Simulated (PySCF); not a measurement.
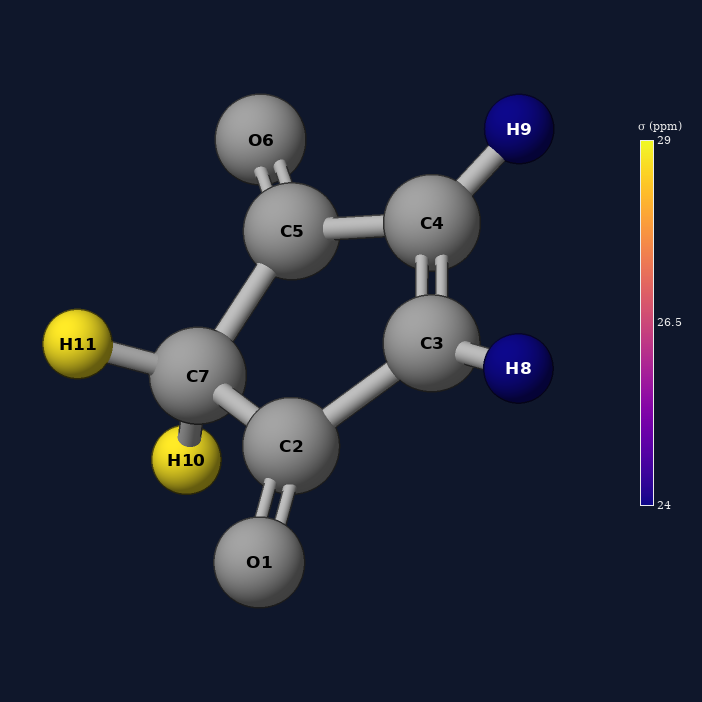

Atoms are coloured by their isotropic NMR shieldings (H only, the others grey). The computed structure is the end point of a PBE0-D3(BJ)/def2-SVP optimisation. No frequency run is at hand to confirm it as a minimum. Properties computed with GIAO ωB97X-D/pcSseg-2 NMR shielding, non-relativistic, gas phase (PySCF 2.14.0).

List the isotropic NMR shieldings of the H atoms.

```csv
atom,σ (ppm)
H8,24.01
H9,24.01
H10,28.73
H11,28.73
```

Timing: the wB97X-D/pcSseg-2 NMR shielding run behind this (11 atoms in its input) needed 51 s on one thread (processor not recorded).
